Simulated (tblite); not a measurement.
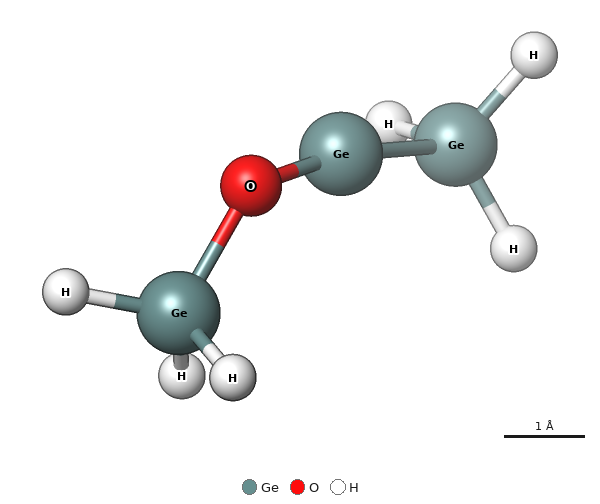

The structure as given in the input (ball-and-stick view, seen at an oblique angle). Sticks mark near contacts.

**Run report: Ge₃H₆O, geometry relaxation (part 1 of 2)**

Ge₃H₆O, multiplicity 3, SMILES [GeH3][O][Ge][GeH3], computed with GFN2-xTB geometry optimisation, gas phase (tblite 0.8.0).

What the program printed
```
step      E/eV     max force
  0    -348.87454    2.781
  1    -349.05596    2.212
  2    -349.40303    2.307
  3    -349.50580    1.381
  4    -349.74710    0.869
  5    -349.84337    0.863
  6    -349.89699    1.008
  7    -349.95304    0.825
  8    -349.97618    0.447
  9    -349.98818    0.280
 10    -349.99757    0.307
 11    -350.01370    0.555
 12    -350.03360    0.573
 13    -350.04859    0.292
 14    -350.05824    0.266
 15    -350.07093    0.338
 16    -350.08809    0.469
 17    -350.10554    0.459
 18    -350.12268    0.441
 19    -350.14173    0.426
 20    -350.15660    0.400
 21    -350.17621    0.364
 22    -350.19550    0.510
 23    -350.21059    0.507
 24    -350.22025    0.386
 25    -350.22741    0.297
 26    -350.23343    0.252
 27    -350.23696    0.192
 28    -350.23918    0.152
 29    -350.24099    0.137
 30    -350.24247    0.199
 31    -350.24441    0.240
 32    -350.24701    0.210
 33    -350.24980    0.201
 34    -350.25187    0.131
 35    -350.25348    0.138
 36    -350.25575    0.158
 37    -350.25874    0.191
 38    -350.26143    0.164
 39    -350.26267    0.067
 40    -350.26313    0.068
 41    -350.26354    0.064
 42    -350.26411    0.093
 43    -350.26470    0.080
 44    -350.26510    0.048
 45    -350.26530    0.035
 46    -350.26544    0.041
 47    -350.26563    0.037
 48    -350.26591    0.068
 49    -350.26637    0.089
 50    -350.26694    0.084
 51    -350.26743    0.061
 52    -350.26774    0.042
 53    -350.26797    0.054
 54    -350.26830    0.068
 55    -350.26896    0.088
 56    -350.27006    0.120
 57    -350.27129    0.105
 58    -350.27206    0.052
 59    -350.27233    0.042
 60    -350.27251    0.042
 61    -350.27290    0.058
 62    -350.27363    0.084
 63    -350.27473    0.091
 64    -350.27576    0.062
 65    -350.27630    0.049
 66    -350.27652    0.046
 67    -350.27676    0.045
 68    -350.27721    0.065
 69    -350.27784    0.082
 70    -350.27846    0.074
 71    -350.27877    0.045
 72    -350.27890    0.021
 73    -350.27894    0.014
 74    -350.27898    0.017
 75    -350.27901    0.017
 76    -350.27903    0.010
 77    -350.27904    0.011
 78    -350.27906    0.010
 79    -350.27907    0.009
 80    -350.27908    0.007
```

Trajectory as extended XYZ (Å, eV, eV/Å), 28 frames, from step=0 to step=80
```
10
Properties=species:S:1:pos:R:3:forces:R:3 step=0 energy=-348.87454
Ge    1.1792   -0.5594   -0.8231   -0.2780  -1.1710   1.5540
Ge    2.7805   -1.5224   -2.3604    0.0970   0.3250  -0.5640
O    -0.0288    0.4239    0.1312   -0.9720   2.5510  -0.5330
Ge   -0.5584    2.1760   -0.2269   -0.0560  -0.8380   0.0870
H     2.7934   -3.0271   -2.2401    0.2010   0.0290  -0.1180
H     4.1744   -1.0018   -2.0287    0.2920  -0.2780  -0.3850
H     2.4121   -1.1251   -3.7697    0.4430  -0.1900  -0.4020
H    -1.9442    2.1667   -0.8673    0.2930  -0.1450   0.0900
H     0.4346    2.7952   -1.2050   -0.1190  -0.1540   0.1710
H    -0.6047    2.9763    1.0415    0.0990  -0.1270   0.1000
10
Properties=species:S:1:pos:R:3:forces:R:3 step=3 energy=-349.50580
Ge    1.1436   -0.6635   -0.6795   -0.5260  -0.6250   1.1130
Ge    2.7865   -1.4942   -2.3952   -0.1150   0.1740   0.2080
O    -0.0848    0.5908    0.0847    0.5230  -0.7580  -0.2540
Ge   -0.5691    2.1557   -0.2266   -0.2070   1.2930  -0.2300
H     2.8084   -3.0170   -2.2500    0.0470   0.2560  -0.0750
H     4.2010   -1.0254   -2.0646    0.2010  -0.1230  -0.3070
H     2.4500   -1.1399   -3.8131    0.2470  -0.0590  -0.4620
H    -1.9235    2.1534   -0.8613   -0.1270  -0.0630  -0.0640
H     0.4221    2.7820   -1.1891   -0.0790   0.0340   0.0460
H    -0.5961    2.9605    1.0459    0.0360  -0.1280   0.0250
10
Properties=species:S:1:pos:R:3:forces:R:3 step=6 energy=-349.89699
Ge    1.0333   -0.8385   -0.3895   -0.2850   0.0670   0.2160
Ge    2.7688   -1.4418   -2.3980   -0.1970   0.1340   0.1710
O    -0.0593    0.6350    0.0030    0.3120  -0.0840  -0.2790
Ge   -0.6019    2.2807   -0.2532    0.2730  -0.9640   0.1110
H     2.8289   -2.9725   -2.2709   -0.0740   0.1010  -0.0020
H     4.2531   -1.0634   -2.1443   -0.0330   0.0470  -0.1600
H     2.5240   -1.1639   -3.9103    0.1260  -0.0350   0.1320
H    -1.9370    2.1357   -0.8704   -0.3160   0.1050  -0.0980
H     0.4129    2.7916   -1.1836    0.2460   0.4600  -0.3450
H    -0.5850    2.9393    1.0686   -0.0510   0.1680   0.2540
10
Properties=species:S:1:pos:R:3:forces:R:3 step=9 energy=-349.98818
Ge    0.9721   -0.8898   -0.2815    0.0660  -0.2160  -0.0580
Ge    2.7449   -1.4118   -2.3799    0.0230   0.0410   0.0120
O    -0.0116    0.6223   -0.0488    0.0920   0.0300  -0.0900
Ge   -0.5841    2.2411   -0.2568    0.0890  -0.0070  -0.0950
H     2.8240   -2.9473   -2.2756   -0.1350   0.0430   0.0690
H     4.2619   -1.0675   -2.1855   -0.1290   0.0990  -0.0410
H     2.5585   -1.1737   -3.9217   -0.0030   0.0200   0.2160
H    -1.9676    2.1424   -0.8796    0.1970   0.0480   0.1260
H     0.4274    2.8424   -1.2121   -0.1800   0.1110   0.0860
H    -0.5875    2.9442    1.0927   -0.0200  -0.1690  -0.2230
10
Properties=species:S:1:pos:R:3:forces:R:3 step=12 energy=-350.03360
Ge    0.9657   -0.9430   -0.2730    0.0980  -0.2080  -0.1130
Ge    2.7360   -1.3937   -2.3619   -0.0680  -0.0970   0.2310
O     0.0379    0.6110   -0.0900    0.2030  -0.2520  -0.0650
Ge   -0.5504    2.1977   -0.2754   -0.1370   0.5530  -0.0600
H     2.7870   -2.9280   -2.2589   -0.0990   0.0720   0.1050
H     4.2321   -1.0408   -2.2072    0.0510   0.1100   0.0740
H     2.5662   -1.1706   -3.8685   -0.1380   0.0960  -0.1320
H    -1.9421    2.1586   -0.8572    0.0550  -0.1030  -0.0110
H     0.3998    2.8987   -1.2138   -0.0360   0.0030   0.0090
H    -0.5942    2.9125    1.0571    0.0700  -0.1730  -0.0360
10
Properties=species:S:1:pos:R:3:forces:R:3 step=15 energy=-350.07093
Ge    0.9737   -1.0091   -0.2871    0.0090  -0.0350  -0.1200
Ge    2.7184   -1.3866   -2.3197   -0.0770   0.1030   0.0150
O     0.1010    0.5857   -0.1357    0.0270   0.2990  -0.1540
Ge   -0.5291    2.2023   -0.2988    0.0650  -0.2600  -0.0060
H     2.7429   -2.9072   -2.2291   -0.0290  -0.0810   0.1360
H     4.2130   -1.0030   -2.2126    0.0650   0.0550   0.1470
H     2.5514   -1.1548   -3.8360   -0.1940   0.0810  -0.0350
H    -1.9184    2.1582   -0.8427   -0.1330  -0.1690  -0.1430
H     0.3751    2.9499   -1.2177    0.1460   0.0360  -0.1330
H    -0.5900    2.8670    1.0306    0.1200  -0.0290   0.2910
10
Properties=species:S:1:pos:R:3:forces:R:3 step=18 energy=-350.12268
Ge    1.0006   -1.0708   -0.3717   -0.2840   0.2260   0.0950
Ge    2.6854   -1.3730   -2.2587    0.1250   0.1850  -0.3800
O     0.1898    0.5818   -0.2075    0.0670   0.2390  -0.1900
Ge   -0.4992    2.1866   -0.3256    0.0800  -0.1980   0.0340
H     2.6809   -2.8995   -2.1607    0.0620   0.0070   0.0910
H     4.1985   -0.9400   -2.1733   -0.1340  -0.0670   0.1070
H     2.4780   -1.1127   -3.8002   -0.1130   0.0000   0.2430
H    -1.9111    2.1201   -0.8541    0.0730  -0.1550  -0.0680
H     0.3735    3.0084   -1.2453   -0.0040  -0.1220   0.0440
H    -0.5585    2.8014    1.0486    0.1290  -0.1150   0.0250
10
Properties=species:S:1:pos:R:3:forces:R:3 step=21 energy=-350.17621
Ge    0.9646   -1.0984   -0.3984   -0.2070   0.2520   0.0520
Ge    2.6730   -1.3341   -2.2602   -0.0290  -0.2020   0.2280
O     0.2798    0.6184   -0.3080    0.1900  -0.2580  -0.0910
Ge   -0.4704    2.1582   -0.3433   -0.0930   0.3520   0.0010
H     2.6439   -2.8806   -2.0925    0.1190   0.3040  -0.0600
H     4.1713   -0.9029   -2.1313   -0.1020  -0.0600  -0.0020
H     2.4050   -1.0788   -3.7484   -0.0450   0.0230  -0.1090
H    -1.8931    2.0590   -0.8761    0.2020  -0.0940   0.0380
H     0.3727    3.0362   -1.2613   -0.1070  -0.1620   0.1490
H    -0.5087    2.7254    1.0707    0.0730  -0.1550  -0.2070
10
Properties=species:S:1:pos:R:3:forces:R:3 step=24 energy=-350.22025
Ge    0.8977   -1.1140   -0.4063   -0.0110   0.0750  -0.0350
Ge    2.6488   -1.3095   -2.2264   -0.2510   0.0500   0.2890
O     0.3989    0.6382   -0.4336   -0.1100   0.1890   0.0120
Ge   -0.4398    2.1536   -0.3677    0.1020  -0.2180  -0.0430
H     2.6173   -2.8209   -2.0299    0.1580  -0.0320  -0.1130
H     4.1264   -0.8693   -2.0969   -0.0110  -0.0280  -0.0300
H     2.3300   -1.0424   -3.7011    0.0230  -0.0110  -0.0720
H    -1.8441    1.9870   -0.8887    0.0370  -0.0550   0.0250
H     0.3525    3.0588   -1.2593    0.0410   0.0610  -0.0120
H    -0.4497    2.6209    1.0612    0.0210  -0.0320  -0.0200
10
Properties=species:S:1:pos:R:3:forces:R:3 step=27 energy=-350.23696
Ge    0.8574   -1.1088   -0.4048    0.0020  -0.0210   0.0120
Ge    2.6090   -1.2887   -2.1820   -0.0510   0.1050  -0.0990
O     0.4471    0.6583   -0.4921    0.0050  -0.0380   0.0110
Ge   -0.4159    2.1337   -0.3836   -0.0080   0.1100  -0.0330
H     2.6271   -2.7973   -2.0170    0.0920  -0.1580  -0.0590
H     4.1012   -0.8593   -2.0870   -0.0800   0.0180   0.0260
H     2.3018   -1.0290   -3.6842    0.0150  -0.0160   0.1370
H    -1.8182    1.9471   -0.8918   -0.0150  -0.0490   0.0070
H     0.3487    3.0769   -1.2597    0.0300   0.0590  -0.0100
H    -0.4200    2.5695    1.0536    0.0100  -0.0110   0.0070
10
Properties=species:S:1:pos:R:3:forces:R:3 step=30 energy=-350.24247
Ge    0.8415   -1.1107   -0.4039   -0.0090  -0.0170   0.0330
Ge    2.5885   -1.2745   -2.1728    0.0550  -0.1910   0.0180
O     0.4682    0.6646   -0.5166   -0.0070  -0.0050   0.0020
Ge   -0.4059    2.1356   -0.3938   -0.0060   0.0320   0.0000
H     2.6404   -2.8017   -2.0181    0.0460   0.0470  -0.0650
H     4.0805   -0.8507   -2.0785   -0.0620   0.0590   0.0420
H     2.2895   -1.0237   -3.6623   -0.0350   0.0250  -0.0140
H    -1.8087    1.9247   -0.8924   -0.0040  -0.0150  -0.0010
H     0.3503    3.0928   -1.2613    0.0170   0.0540  -0.0110
H    -0.4062    2.5461    1.0511    0.0050   0.0110  -0.0030
10
Properties=species:S:1:pos:R:3:forces:R:3 step=33 energy=-350.24980
Ge    0.8362   -1.1089   -0.4015   -0.0200  -0.0090   0.0380
Ge    2.5781   -1.3004   -2.1679    0.0360  -0.0830   0.0510
O     0.4664    0.6678   -0.5181   -0.0180   0.0990  -0.0280
Ge   -0.4033    2.1538   -0.4026    0.0610  -0.1910   0.0050
H     2.6789   -2.8176   -2.0490    0.0150  -0.0340  -0.0360
H     4.0463   -0.8337   -2.0603    0.0080   0.0720   0.0550
H     2.2784   -1.0187   -3.6429   -0.0620   0.0270  -0.0850
H    -1.8044    1.9046   -0.8902    0.0140   0.0580  -0.0190
H     0.3598    3.1161   -1.2634   -0.0290   0.0050   0.0050
H    -0.3984    2.5393    1.0473   -0.0040   0.0580   0.0130
10
Properties=species:S:1:pos:R:3:forces:R:3 step=36 energy=-350.25575
Ge    0.8178   -1.1106   -0.3977   -0.0040  -0.0040   0.0280
Ge    2.5671   -1.3231   -2.1524   -0.0400   0.0930  -0.0530
O     0.4894    0.6786   -0.5466    0.1000  -0.1120  -0.0470
Ge   -0.3869    2.1433   -0.4132   -0.0190   0.0970   0.0200
H     2.7071   -2.8301   -2.0682    0.0200  -0.1260  -0.0240
H     4.0107   -0.8015   -2.0312    0.0310   0.0540   0.0520
H     2.2476   -1.0050   -3.6248   -0.0290  -0.0120   0.0190
H    -1.7912    1.8854   -0.8935    0.0300   0.0710  -0.0190
H     0.3592    3.1414   -1.2646   -0.0840  -0.0970   0.0620
H    -0.3829    2.5240    1.0435   -0.0060   0.0380  -0.0390
10
Properties=species:S:1:pos:R:3:forces:R:3 step=39 energy=-350.26267
Ge    0.7903   -1.1183   -0.3867    0.0410  -0.0340  -0.0040
Ge    2.5488   -1.3400   -2.1376   -0.0490   0.0050   0.0060
O     0.5394    0.6819   -0.5983    0.0310  -0.0220  -0.0170
Ge   -0.3627    2.1313   -0.4251   -0.0360   0.0500   0.0250
H     2.7408   -2.8574   -2.0926    0.0140   0.0550  -0.0330
H     3.9664   -0.7488   -1.9859   -0.0170  -0.0030   0.0160
H     2.2008   -0.9877   -3.5961    0.0090  -0.0310   0.0310
H    -1.7659    1.8726   -0.9002   -0.0020   0.0330  -0.0200
H     0.3425    3.1631   -1.2571    0.0020  -0.0570  -0.0070
H    -0.3625    2.5057    1.0309    0.0080   0.0030   0.0040
```

Timing: the GFN2-xTB geometry optimisation behind this (10 atoms in its input) needed 1.7 s on one thread of AMD EPYC 9R45. The host was shared with other jobs, which can slow a run.
